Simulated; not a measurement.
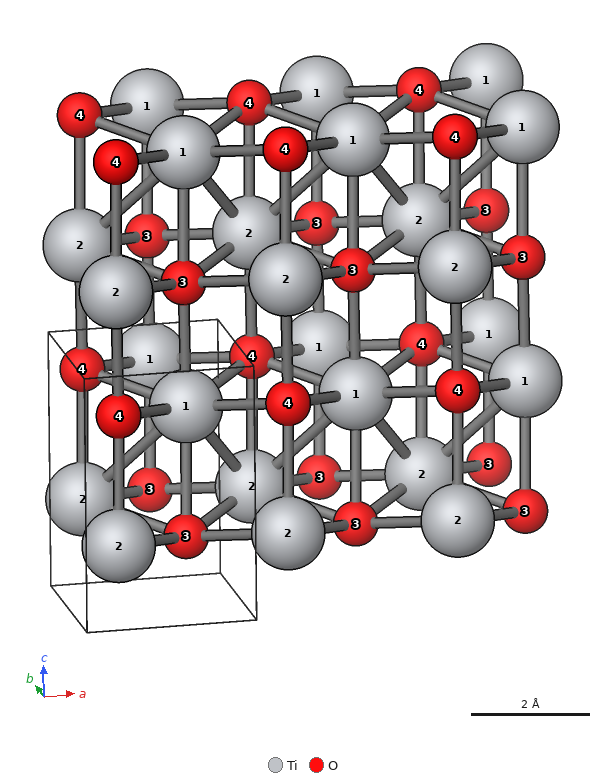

The structure (ball-and-stick view of the cell of the calculation, repeated 3 × 2 × 2, seen slightly off an axis; atoms are numbered from 1 in the order of the input).

# Run report: TiO, single-point calculation

System: TiO (P-1, 4 atoms in the cell).
Method: DFT PBE, scalar-relativistic, plane waves, PAW, no spin polarisation.

The structure was built on a prototype by a generator; it need not be a known phase. It belongs to a series of runs on one base structure; here: the structure that the rattled CuPt (L1_1) type (R-3m, No. 166) fell into. Figures and captions count atoms from 1; the log counts them from 0 in places.

**Input**
```yaml
crystal:
  lattice:
    - [2.9478264696, 0.0, 0.0]
    - [0.013914865, 3.0073138097, 0.0]
    - [0.0774882123, 0.2274120669, 4.4172949249]
  atoms:
    - { symbol: Ti, position: [0.7628278094, 0.7845008856, 0.709439589] }
    - { symbol: Ti, position: [0.2371721906, 0.2154991144, 0.290560411] }
    - { symbol: O, position: [0.7436731202, 0.7306460536, 0.2079815176] }
    - { symbol: O, position: [0.2563268798, 0.2693539464, 0.7920184824] }
basis:
  ecutwfc: 420
kpoints:
  mp_grid: { grid: [6, 6, 4] }
hamiltonian:
  xc: pbe
scf:
  occupations: { method: gaussian, width: 0.1 }
  lower_state_search: "off"
output:
  forces: true
  stress: true
  eigenvalues: true
```

Machine: 1 thread of Intel Xeon (Granite Rapids), 176 GiB of memory available, shared host.

Launched with:
```bash
dft run input.yaml --threads 1 --pin off --max-ram 2560MiB --backend cpu --events-out ev --progress --plain --runs-dir out
```

**Output**
```
Engine: dft, x86_64-unknown-linux-gnu
Pseudopotentials: kind: paw
Pseudopotential: Ti, paw, valence charge 12, recommended cutoff 420 eV (normal), Ti.paw
Pseudopotential: O, paw, valence charge 6, recommended cutoff 420 eV (normal), O.paw
Functional definition: PBE
  parameter kappa = 0.804
  parameter beta = 0.06672455060314922
  exchange = pbe_x(kappa = kappa, mu = beta*pi^2/3)
  correlation = pbe_c(beta = beta)
Crystal: 4 atoms, lattice volume = 39.159 Å³
Basis set: ecut = 420 eV, 739 PW (Γ), exchange–correlation on 40×48×60 points (8 copies of the dense FFT grid, shifted against one another)
Bands: 22, of which v1, the nominal top of the filled ones, is band 18 counted from 1 (17 counted from 0)
Symmetry: 2 space group operations
Space group: P-1 (ITA 2), of the structure as read, at distance tolerance 3.4e-5 Å
k-points: 76 of 144
Non-local potential: Ti, projectors of the file, l = 0: 3, l = 1: 2, l = 2: 3, l = 3: 1
Non-local potential: O, projectors of the file, l = 0: 2, l = 1: 2, l = 2: 1
PAW form: soft (Blöchl's): semilocal exchange-correlation on the pseudo side does not see the compensation charge
PAW one-centre angular grid: Ti, 590 points (default); XC on 64 Gauss nodes
PAW one-centre angular grid: O, 110 points (default); XC on 64 Gauss nodes
Initial density: superposition of atomic densities (neutral atoms: chi_scale 0, normalization atom), corrected by the library's trained network
Initial wavefunctions: pseudopotential atomic-orbital guess
Functional: x = pbe(κ = 0.804, μ = 0.2195149727645171), c = pbe(β = 0.06672455060314922)
SCF iter   1: F=—  HF=-6138.724055 eV  |F-HF|=—  |Δ(HF+E_count)|=         —  Δρ=9.32e-3  dr2=3.46e-2  ethr=1.77e-3  ⟨swp⟩=4.1  Hψ=6875  notcnv=0
preconditioner: auto → Kerker (q_TF=auto, 2.690 Å⁻¹)  [metal: Δε(μ)=0.031 eV  Ē_g=9.949 eV  σ=0.100 eV  W_gap=0.17  n_scr=14 (ndim 8)  ℏωp=26.5 eV  f_vac=0.000  D(μ)=1.63/eV (n_scr^D=14)]
SCF iter   2: F=—  HF=-6138.718309 eV  |F-HF|=—  |Δ(HF+E_count)|=   5.75e-3  Δρ=4.98e-3  dr2=1.37e-2  ethr=9.60e-5  ⟨swp⟩=1.0  Hψ=2280  notcnv=0
SCF iter   3: F=—  HF=-6138.715201 eV  |F-HF|=—  |Δ(HF+E_count)|=   3.11e-3  Δρ=1.25e-3  dr2=1.62e-3  ethr=3.81e-5  ⟨swp⟩=2.0  Hψ=2276  notcnv=0
SCF iter   4: F=—  HF=-6138.714799 eV  |F-HF|=—  |Δ(HF+E_count)|=   4.02e-4  Δρ=4.78e-4  dr2=1.25e-4  ethr=4.51e-6  ⟨swp⟩=2.0  Hψ=2280  notcnv=0
SCF iter   5: F=—  HF=-6138.714775 eV  |F-HF|=—  |Δ(HF+E_count)|=   2.37e-5  Δρ=1.48e-4  dr2=9.34e-6  ethr=3.48e-7  ⟨swp⟩=2.0  Hψ=2342  notcnv=0
SCF iter   6: F=—  HF=-6138.715024 eV  |F-HF|=—  |Δ(HF+E_count)|=   2.49e-4  Δρ=5.08e-5  dr2=5.90e-7  ethr=2.60e-8  ⟨swp⟩=2.3  Hψ=2902  notcnv=0
SCF iter   7: F=-6138.715024 eV  HF=-6138.715024 eV  |F-HF|=7.01e-9  |Δ(HF+E_count)|=   3.04e-7  Δρ=1.23e-5  dr2=4.11e-8  ethr=2.78e-10  ⟨swp⟩=5.4  Hψ=6740  notcnv=0
SCF 1 converged in 7 iterations: F = -6138.715024 eV  dr2 = 4.11e-8
  greatest PAW one-centre occupation: 0.999 electrons in one spin orbital (limit 2), on the Ti atom at site 1 (counted from 0), in its partial waves of l = 0
SCF converged after 7 iterations
Free energy (F): -6138.715024 eV
Harris-Foulkes:  -6138.715024 eV  (|F-HF|=7.01e-9)
Internal energy: -6138.706784 eV  (E = F + TS)
E sigma→0 (E₀):  -6138.710904 eV
Entropy (-TS):   -0.008240 eV (-2.060 meV/atom)
Fermi energy:    17.057123 eV
--- Per-component energies (eV) ---
  E_band       = -198.025738
  E_kinetic    = 904.227715
  E_local      = -1824.812068  (includes V_loc(G=0)·N_el)
  E_nonlocal   = 113.857513
  E_hartree    = 730.290889
  E_xc         = -345.602139
  E_vxc        = -436.636969  (∫ρ·V_xc dr)
  E_paw        = -2412.942064  (= ΣΔE_a)
  E_vpaw       = -415.255957  (= ΣTr[D̂ρ^β])
  E_aug_tail   = 0.005161  (compensation charges beyond the density's cutoff)
  E_ewald      = -3303.731790
  E_smearing   = -0.008240  (= −TS)
  E_closure    = -0.000000  (closes the sum)
  Σ components = -6138.715024   (vs F -6138.715024, Δ=0.00e0)
--- Forces (eV/Å), atoms counted from 1 ---
  atom   1  Ti    -0.01576525     0.03802831     0.02011959
  atom   2  Ti     0.01576525    -0.03802831    -0.02011959
  atom   3  O      0.00702737    -0.00541394    -0.09013678
  atom   4  O     -0.00702737     0.00541394     0.09013678
  max |Σ_I F_I| component: 0.00e0 eV/Å
--- Stress (GPa, compression-positive) ---
       -0.107125      -0.438557       0.057871
       -0.438556      -0.144799       0.103195
        0.057864       0.103183       0.406969
  P = ⅓ Tr σ = 0.0517 GPa (0.517 kbar)
--- Band table (eV; the first three rows and the last of 76) ---
  k-point 0: bands = ["-40.7574", "-40.5776", "-17.2638", "-17.0064", "-16.9715", "-16.8452", "-16.7399", "-16.5834", "-4.7864", "-3.8928", "9.1129", "11.0112", "11.1942", "11.7703", "11.9316", "12.0352", "13.8376", "15.8123", "16.6079", "17.1493", "17.7776", "17.8500"]
  k-point 1: bands = ["-40.7479", "-40.5871", "-17.2154", "-16.9926", "-16.9594", "-16.8723", "-16.7641", "-16.6370", "-4.5858", "-3.8936", "8.8452", "10.7539", "10.9259", "11.0987", "11.9122", "12.0182", "14.0309", "15.6709", "16.8781", "17.2948", "17.9426", "18.4018"]
  k-point 2: bands = ["-40.7370", "-40.5980", "-17.1426", "-16.9686", "-16.9515", "-16.9281", "-16.7957", "-16.6845", "-4.3255", "-3.9503", "8.6429", "9.9041", "10.8487", "11.0133", "11.8831", "11.9960", "14.3150", "15.3674", "17.1580", "17.5365", "18.0752", "18.4531"]
  k-point 75: bands = ["-40.6043", "-40.5854", "-17.3373", "-17.3264", "-17.1012", "-17.0668", "-16.8759", "-16.7709", "-3.7699", "-3.7502", "9.1145", "9.1257", "9.8678", "9.9108", "10.7565", "10.7591", "15.2988", "15.3403", "18.9769", "19.1096", "19.1574", "19.1624"]
```

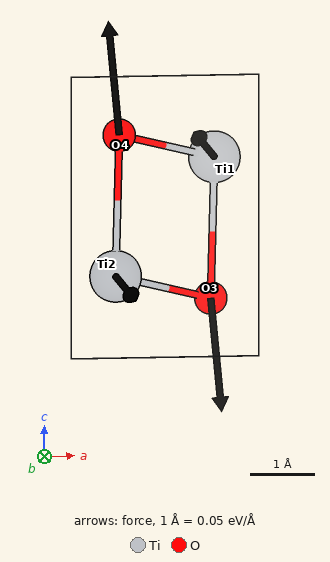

Forces on the atoms as black arrows (ball-and-stick view of the cell of the calculation, along the b axis; atoms are numbered from 1 in the order of the input). The largest act on O3, O4 (0.09 eV/Å); Ti1, Ti2 (0.05 eV/Å). The geometry is not a stationary point of this energy.

**Results in brief**

```csv
quantity,value
outcome,converged
space group (tolerance 0.01 Å),P-1 (2)
electrons treated,36
free energy,−6138.7150 eV
Fermi energy,17.057 eV
gap on the k-point mesh,none (metallic)
pressure,0.05 GPa
largest force (length of the vector),0.091 eV/Å
wall time,2 s
peak memory,0.37 GiB
```
